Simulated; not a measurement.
The compound is VS2 (1H sheet).

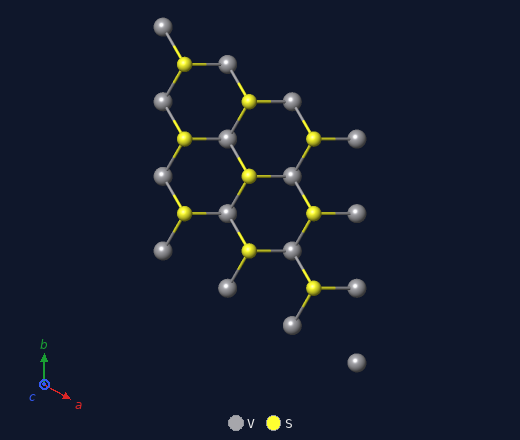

The structure (vanadium grey, sulfur yellow). Bonds to atoms that aren't drawn are left out. 3×3×1 cells are drawn. Some periodic images of atoms are drawn too.

The cell holds 3 atoms: 1 V and 2 S. Its edges and angles: a = 3.167 Å, b = 3.167 Å, c = 30.002 Å, α = 90.0°, β = 90.0°, γ = 120.0°. Vacuum lies along c.

```xyz
3
Lattice="-2.7423 1.5833 0.0000 0.0000 -3.1666 0.0000 0.0000 0.0000 30.0017" Properties=species:S:1:pos:R:3
V     0.0000    0.0000    9.3954
S    -0.9141   -1.5833   10.8778
S    -0.9141   -1.5833    7.9131
```

The structure was relaxed with PBE. The structure was generated from a model, not taken from a measurement. The runs that relaxed it are not among those shown. The program's search for lower electronic states was switched off, so nothing shows that the state found is the lowest. PAW set soft_2, made with PBE.

A constrained-RPA run (non-magnetic PBE; V d, bands v1 to c4, 6×6×1 mesh, medium accuracy) builds 5 functions on bands 4.2 eV wide, with 1.0 electrons in the window. The bare on-site interaction is 12.7 eV and the bare J 0.40 eV.

Question: What U and J survive the screening?

On the V d shell, U = 2.52 eV (20 % of the bare value), U′ = 1.95 eV, J = 0.26 eV.

The parent state is non-magnetic and the interaction static (zero frequency); U depends on the window and the orbitals, so it belongs to this model alone.

The run (SCF and constrained RPA, PBE, VS2, 3 atoms, k-mesh 12×12×1, cutoff 420 eV, screening k-mesh 6×6×1) took 1.7 min on 4 threads of Arm Neoverse V2, shared host.

[Paths, hosts, dates, memory and timing lines, banners, echoed tables and standing remarks are left out of the program output.]

[Logs are printed without paths, hosts, clocks, repeated set-up lines and the standing remarks that a program may print on its own settings, such as how far it seeks lower states.]

[Runs of the session that timed out or met a known fault of the program may be left out.]

[Hosts, paths, dates, database ids (printed as entryN), source tags and the programs' standing remarks are cut or masked in the printed files.]
